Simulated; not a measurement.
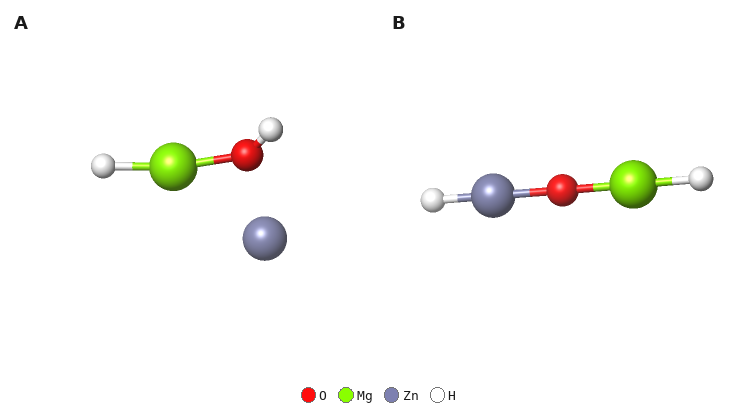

2 stationary structures of one formula. Geometries: PBE0-D4/def2-TZVP. Electronic energies: RHF-CCSD(T) (frozen core) with 3s3p of Cu, Zn/def2-TZVPP, without zero-point energy. No frequency run is at hand to confirm each as a minimum.

Which structure is the most stable?

B is lowest (C∞v); A lies 20.4 kJ/mol above it (Cs).

Give E(B) − E(A) in kJ/mol at these levels too: B3LYP-D4/def2-TZVPP; r2SCAN-D4/def2-TZVPP; ωB97M-V/def2-TZVPP; PBE0-D4/def2-TZVPP; PBE0-D4/def2-TZVP; RHF-CCSD(T) (frozen core) with 3s3p of Cu, Zn/def2-TZVPP; PBE-D4/def2-TZVPP.

```tsv
level	E(B) − E(A) (kJ/mol)
B3LYP-D4/def2-TZVPP	−1.5
r2SCAN-D4/def2-TZVPP	−32.3
ωB97M-V/def2-TZVPP	−18.3
PBE0-D4/def2-TZVPP	−10.4
PBE0-D4/def2-TZVP	−10.9
RHF-CCSD(T) (frozen core) with 3s3p of Cu, Zn/def2-TZVPP	−20.4
PBE-D4/def2-TZVPP	−7.6
```

Timing: 14 timed runs behind this (inputs of 5 atoms) took 1.1 to 20 s of wall time each (median 2.2 s), on 2 threads of Intel Xeon 6975P-C. The hosts were shared, so the times are rough. The program was a development build.
